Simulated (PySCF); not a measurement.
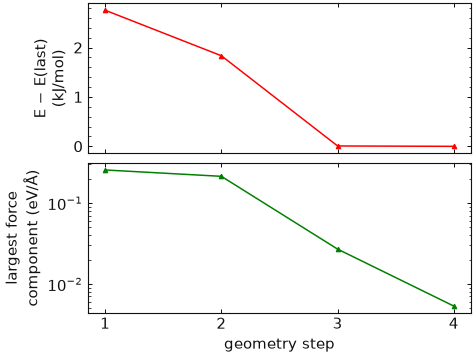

History of a geometry optimisation. The start has point group D∞h, which is kept. A held symmetry can leave a saddle point.

CsCl2- molecule (charge −1); RKS-based PBE0, Cs def2-TZVPD with ECP46, Cl def2-TZVPD; non-relativistic Hamiltonian with scalar-relativistic core potentials; density fitting (PySCF).

Question: How did the optimisation end?

Answer: The optimisation met its thresholds at geometry 4, counting the start as the first. The energy fell by about 2.8 kJ/mol from the first step to the last. The largest force component goes from about 0.26 eV/Å at the start to 5 × 10⁻³ eV/Å at the end.

Run time: the PySCF run behind this (3 atoms in its input) needed 4.2 s on 4 threads (processor not recorded).
